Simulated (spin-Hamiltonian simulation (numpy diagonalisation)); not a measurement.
# Which parameter changed? EPR of an O⁻ hole

Both are simulated powder spectra of a hole on one oxygen ion (O⁻) at 9.6 GHz, from spin Hamiltonians that differ in one respect. Spectrum 1 has spin S = 1/2; g⊥ = 2.0391 and g∥ = 2.0036; A⊥(¹⁷O) = 44.1 MHz and A∥(¹⁷O) = −309 MHz for the 0.04 % of O atoms that are ¹⁷O; four neighbouring C atoms with an isotropic coupling of 44.5 MHz and a dipolar one of 1.80 MHz to ¹³C.

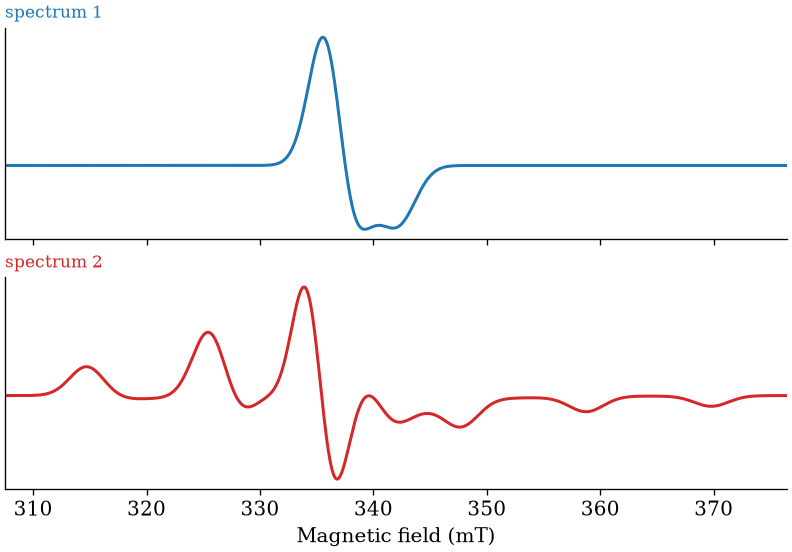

**Which parameter differs in spectrum 2?**

One sample has natural isotopes, the other (second curve) is enriched in ¹⁷O, whose nuclear spin is 5/2. In the enriched sample the intensity moves into the six hyperfine components.
